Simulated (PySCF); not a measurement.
# CCl3F: NMR shieldings

Wanted: NMR shieldings for CCl3F (`FC(Cl)(Cl)Cl`).

Programs: PySCF 2.14.0, with routines of our own; each step states its level. All values are computed. Atoms count from 0.

### Step 1. The system as given

5 atoms, charge 0, multiplicity 1; geometry from: GFN2-xTB.

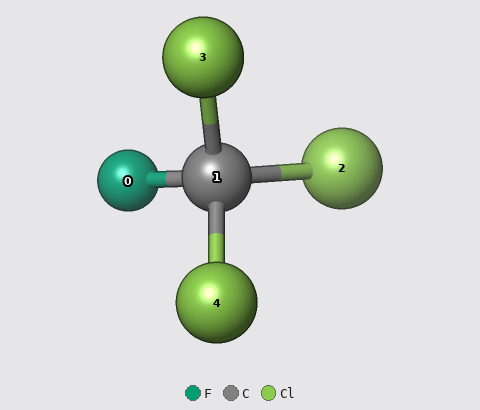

The starting geometry (fluorine teal, carbon grey, chlorine green).

### Step 2. NMR shieldings: PBE0/pcSseg-1, spin–orbit

What the job is given:

```
{"job": {"xc": "PBE0", "basis": {"default": "pcSseg-1"}, "rel": "so", "kind": "hnmr"}, "charge": 0, "multiplicity": 1}
F      0.060305    -0.141039     1.396058
C      0.004642    -0.006315     0.066724
Cl    -0.457934     1.660563    -0.312646
Cl     1.602752    -0.370613    -0.603874
Cl    -1.201142    -1.139743    -0.563447
```

Method: PBE0/pcSseg-1 GIAO NMR shielding, X2C with spin-orbit coupling, screened-nuclear two-electron part, Gaussian nuclei, gas phase.

Run with:

```sh
$ OMP_NUM_THREADS=1 python heavy_run.py task.json out
```

The driver reads the jobs from task.json and runs them one after another.

Log:

```text
spin-free SCF
coarse grid: 7048 points
cycle   1  E = -1521.5636347558  dE =  7.766e-01  |g| = 8.181e-01  |ddm| = 2.174e+00
cycle   2  E = -1521.2124555343  dE =  3.512e-01  |g| = 1.602e+00  |ddm| = 1.497e+00
cycle   3  E = -1521.7113585149  dE = -4.989e-01  |g| = 6.170e-02  |ddm| = 9.908e-01
cycle   4  E = -1521.7115579615  dE = -1.994e-04  |g| = 4.296e-02  |ddm| = 6.577e-02
cycle   5  E = -1521.7119214849  dE = -3.635e-04  |g| = 9.941e-03  |ddm| = 3.834e-02
cycle   6  E = -1521.7119371416  dE = -1.566e-05  |g| = 8.570e-04  |ddm| = 7.634e-03
cycle   7  E = -1521.7119372858  dE = -1.442e-07  |g| = 1.724e-04  |ddm| = 9.091e-04
final grid: 58056 points
cycle   8  E = -1521.7444675431  dE = -2.787e-05  |g| = 5.663e-03  |ddm| = 1.366e-02
cycle   9  E = -1521.7444631805  dE =  4.363e-06  |g| = 6.770e-03  |ddm| = 7.251e-03
cycle  10  E = -1521.7444713439  dE = -8.163e-06  |g| = 1.609e-03  |ddm| = 4.848e-03
cycle  11  E = -1521.7444717821  dE = -4.382e-07  |g| = 2.010e-04  |ddm| = 1.213e-03
cycle  12  E = -1521.7444717897  dE = -7.621e-09  |g| = 7.022e-05  |ddm| = 2.118e-04
converged SCF energy = -1521.7444717897
two-component SCF
cycle   1  E = -1521.7429250633  dE = -1.522e+03  |FDS-SDF| = 2.687e-01
cycle   2  E = -1521.7448334861  dE = -1.908e-03  |FDS-SDF| = 1.199e-02
cycle   3  E = -1521.7448504307  dE = -1.694e-05  |FDS-SDF| = 1.127e-03
cycle   4  E = -1521.7448522023  dE = -1.772e-06  |FDS-SDF| = 4.233e-04
cycle   5  E = -1521.7448523427  dE = -1.404e-07  |FDS-SDF| = 3.930e-04
cycle   6  E = -1521.7448523911  dE = -4.836e-08  |FDS-SDF| = 3.315e-05
cycle   7  E = -1521.7448523915  dE = -3.574e-10  |FDS-SDF| = 2.688e-05
converged, E = -1521.7448523915

Field gradients (au) and densities at the nuclei (bohr^-3)
atom        Vxx        Vyy        Vzz        centre      nuclear mean
  0 F     -1.5894    -1.5905     3.1799        407.369        407.368
  1 C     -0.0436    -0.0438     0.0874        114.458        114.458
  2 Cl    -2.1775    -2.2515     4.4291       2817.363       2817.312
  3 Cl    -2.1775    -2.2513     4.4288       2817.363       2817.312
  4 Cl    -2.1776    -2.2506     4.4282       2817.363       2817.312

Core orbital energies (eV)
atom   shell        mean    spread
  2 Cl 1s        -2778.605   0.000
  2 Cl 2s         -262.302   0.000
  2 Cl 3s          -24.174   0.000
  2 Cl 2p1/2      -200.149   0.000
  2 Cl 2p3/2      -198.455   0.190
  3 Cl 1s        -2778.603   0.000
  3 Cl 2s         -262.301   0.000
  3 Cl 3s          -24.173   0.000
  3 Cl 2p1/2      -200.148   0.000
  3 Cl 2p3/2      -198.453   0.190
  4 Cl 1s        -2778.603   0.000
  4 Cl 2s         -262.301   0.000
  4 Cl 3s          -24.174   0.000
  4 Cl 2p1/2      -200.148   0.000
  4 Cl 2p3/2      -198.453   0.190

Shielding tensors (ppm)
atom      isotropic    diamagn.    paramagn.     s11        s22        s33       span
  0 F       171.09      471.04     -299.95     150.69     150.71     211.86      61.17
  1 C        56.96      237.12     -180.16      51.33      51.38      68.18      16.85
  2 Cl      371.66     1119.40     -747.74      74.59     115.82     924.58     849.99
  3 Cl      371.49     1119.40     -747.91      74.33     115.55     924.60     850.27
  4 Cl      371.66     1119.41     -747.75      74.77     115.69     924.52     849.76
```

It took 29 s on 1 thread of Arm Neoverse V1, shared host; peak memory 0.82 GiB.

Key values:

```csv
quantity,value
energy from spin-orbit coupling,-0.0004 Eh
```

### Step 3. NMR shieldings: PBE0/pcSseg-1, spin-free

What the job is given:

```
{"job": {"xc": "PBE0", "basis": {"default": "pcSseg-1"}, "rel": "sf", "kind": "hnmr"}, "charge": 0, "multiplicity": 1}
F      0.060305    -0.141039     1.396058
C      0.004642    -0.006315     0.066724
Cl    -0.457934     1.660563    -0.312646
Cl     1.602752    -0.370613    -0.603874
Cl    -1.201142    -1.139743    -0.563447
```

Level: PBE0/pcSseg-1 GIAO NMR shielding, spin-free X2C, Gaussian nuclei, gas phase.

Log:

```text
spin-free SCF
coarse grid: 7048 points
cycle   1  E = -1521.5636347558  dE =  7.766e-01  |g| = 8.181e-01  |ddm| = 2.174e+00
cycle   2  E = -1521.2124555343  dE =  3.512e-01  |g| = 1.602e+00  |ddm| = 1.497e+00
cycle   3  E = -1521.7113585149  dE = -4.989e-01  |g| = 6.170e-02  |ddm| = 9.908e-01
cycle   4  E = -1521.7115579615  dE = -1.994e-04  |g| = 4.296e-02  |ddm| = 6.577e-02
cycle   5  E = -1521.7119214849  dE = -3.635e-04  |g| = 9.941e-03  |ddm| = 3.834e-02
cycle   6  E = -1521.7119371416  dE = -1.566e-05  |g| = 8.570e-04  |ddm| = 7.634e-03
cycle   7  E = -1521.7119372858  dE = -1.442e-07  |g| = 1.724e-04  |ddm| = 9.091e-04
final grid: 58056 points
cycle   8  E = -1521.7444675431  dE = -2.787e-05  |g| = 5.663e-03  |ddm| = 1.366e-02
cycle   9  E = -1521.7444631805  dE =  4.363e-06  |g| = 6.770e-03  |ddm| = 7.251e-03
cycle  10  E = -1521.7444713439  dE = -8.163e-06  |g| = 1.609e-03  |ddm| = 4.848e-03
cycle  11  E = -1521.7444717821  dE = -4.382e-07  |g| = 2.010e-04  |ddm| = 1.213e-03
cycle  12  E = -1521.7444717897  dE = -7.621e-09  |g| = 7.022e-05  |ddm| = 2.118e-04
converged SCF energy = -1521.7444717897
check of the scalar solution
cycle   1  E = -1521.7444717897  dE = -1.522e+03  |FDS-SDF| = 7.022e-05
cycle   2  E = -1521.7444717891  dE =  6.098e-10  |FDS-SDF| = 9.007e-05
cycle   3  E = -1521.7444717906  dE = -1.504e-09  |FDS-SDF| = 4.536e-06
converged, E = -1521.7444717906

Field gradients (au) and densities at the nuclei (bohr^-3)
atom        Vxx        Vyy        Vzz        centre      nuclear mean
  0 F     -1.5895    -1.5906     3.1801        407.369        407.368
  1 C     -0.0436    -0.0438     0.0874        114.458        114.458
  2 Cl    -2.1779    -2.2520     4.4299       2817.380       2817.328
  3 Cl    -2.1779    -2.2518     4.4296       2817.379       2817.328
  4 Cl    -2.1780    -2.2510     4.4290       2817.379       2817.328

Core orbital energies (eV)
atom   shell        mean    spread
  2 Cl 1s        -2778.604   0.000
  2 Cl 2s         -262.302   0.000
  2 Cl 3s          -24.174   0.000
  2 Cl 2p         -199.019   0.305
  3 Cl 1s        -2778.602   0.000
  3 Cl 2s         -262.300   0.000
  3 Cl 3s          -24.173   0.000
  3 Cl 2p         -199.017   0.305
  4 Cl 1s        -2778.602   0.000
  4 Cl 2s         -262.300   0.000
  4 Cl 3s          -24.174   0.000
  4 Cl 2p         -199.017   0.305

Shielding tensors (ppm)
atom      isotropic    diamagn.    paramagn.     s11        s22        s33       span
  0 F       168.71      471.10     -302.39     146.64     146.67     212.82      66.18
  1 C        38.01      236.89     -198.88      36.30      36.36      41.39       5.09
  2 Cl      380.54     1137.01     -756.46      75.91     117.35     948.37     872.47
  3 Cl      380.37     1137.01     -756.63      75.64     117.08     948.40     872.75
  4 Cl      380.55     1137.01     -756.47      76.09     117.23     948.32     872.22
```

It took 9.4 s on 1 thread of Arm Neoverse V1, shared host; peak memory 0.63 GiB.

### Step 4. NMR shieldings: PBE0/pcSseg-1 in water, spin–orbit

What the job is given:

```
{"job": {"xc": "PBE0", "basis": {"default": "pcSseg-1"}, "rel": "so", "solvent": "water", "kind": "hnmr"}, "charge": 0, "multiplicity": 1}
F      0.060305    -0.141039     1.396058
C      0.004642    -0.006315     0.066724
Cl    -0.457934     1.660563    -0.312646
Cl     1.602752    -0.370613    -0.603874
Cl    -1.201142    -1.139743    -0.563447
```

With the program's defaults for keys left out, this is: PBE0/pcSseg-1 GIAO NMR shielding, X2C with spin-orbit coupling, screened-nuclear two-electron part, Gaussian nuclei, IEF-PCM water.

Log:

```text
spin-free SCF
coarse grid: 7048 points
cycle   1  E = -1521.5661440030  dE =  7.743e-01  |g| = 8.088e-01  |ddm| = 2.171e+00
cycle   2  E = -1521.2540249147  dE =  3.121e-01  |g| = 1.535e+00  |ddm| = 1.439e+00
cycle   3  E = -1521.7128826242  dE = -4.589e-01  |g| = 5.186e-02  |ddm| = 9.129e-01
cycle   4  E = -1521.7132069708  dE = -3.243e-04  |g| = 2.262e-02  |ddm| = 4.730e-02
cycle   5  E = -1521.7133125287  dE = -1.056e-04  |g| = 5.869e-03  |ddm| = 2.182e-02
cycle   6  E = -1521.7133178727  dE = -5.344e-06  |g| = 1.024e-03  |ddm| = 4.540e-03
final grid: 58056 points
cycle   7  E = -1521.7458489420  dE = -2.804e-05  |g| = 5.158e-03  |ddm| = 1.367e-02
cycle   8  E = -1521.7458454576  dE =  3.484e-06  |g| = 5.877e-03  |ddm| = 6.586e-03
cycle   9  E = -1521.7458522702  dE = -6.813e-06  |g| = 1.515e-03  |ddm| = 4.517e-03
cycle  10  E = -1521.7458526829  dE = -4.127e-07  |g| = 7.272e-05  |ddm| = 1.069e-03
cycle  11  E = -1521.7458526839  dE = -9.140e-10  |g| = 3.441e-05  |ddm| = 1.029e-04
converged SCF energy = -1521.7458526839
two-component SCF
cycle   1  E = -1521.7443059924  dE = -1.522e+03  |FDS-SDF| = 2.687e-01
cycle   2  E = -1521.7462143651  dE = -1.908e-03  |FDS-SDF| = 1.199e-02
cycle   3  E = -1521.7462312819  dE = -1.692e-05  |FDS-SDF| = 1.116e-03
cycle   4  E = -1521.7462330518  dE = -1.770e-06  |FDS-SDF| = 3.309e-04
cycle   5  E = -1521.7462332066  dE = -1.548e-07  |FDS-SDF| = 2.444e-04
cycle   6  E = -1521.7462332212  dE = -1.466e-08  |FDS-SDF| = 2.501e-05
converged, E = -1521.7462332212

Field gradients (au) and densities at the nuclei (bohr^-3)
atom        Vxx        Vyy        Vzz        centre      nuclear mean
  0 F     -1.5849    -1.5858     3.1707        407.357        407.356
  1 C     -0.0463    -0.0466     0.0929        114.459        114.459
  2 Cl    -2.1761    -2.2511     4.4272       2817.369       2817.317
  3 Cl    -2.1764    -2.2509     4.4273       2817.369       2817.317
  4 Cl    -2.1764    -2.2503     4.4267       2817.369       2817.317

Core orbital energies (eV)
atom   shell        mean    spread
  2 Cl 1s        -2778.537   0.000
  2 Cl 2s         -262.232   0.000
  2 Cl 3s          -24.095   0.000
  2 Cl 2p1/2      -200.079   0.000
  2 Cl 2p3/2      -198.385   0.190
  3 Cl 1s        -2778.535   0.000
  3 Cl 2s         -262.230   0.000
  3 Cl 3s          -24.094   0.000
  3 Cl 2p1/2      -200.077   0.000
  3 Cl 2p3/2      -198.383   0.190
  4 Cl 1s        -2778.535   0.000
  4 Cl 2s         -262.230   0.000
  4 Cl 3s          -24.094   0.000
  4 Cl 2p1/2      -200.077   0.000
  4 Cl 2p3/2      -198.383   0.190

Shielding tensors (ppm)
atom      isotropic    diamagn.    paramagn.     s11        s22        s33       span
  0 F       174.94      471.24     -296.30     154.55     154.59     215.66      61.11
  1 C        57.03      237.30     -180.28      51.46      51.50      68.12      16.67
  2 Cl      372.50     1119.35     -746.85      76.06     115.28     926.15     850.09
  3 Cl      372.27     1119.35     -747.08      75.72     114.90     926.19     850.48
  4 Cl      372.45     1119.35     -746.90      76.16     115.09     926.11     849.95
```

Wall time 28 s (1 thread of Arm Neoverse V1, shared host); peak memory 0.81 GiB.

From this job:

```csv
quantity,value
energy from spin-orbit coupling,-0.0004 Eh
```

[end of part 1 of 2]
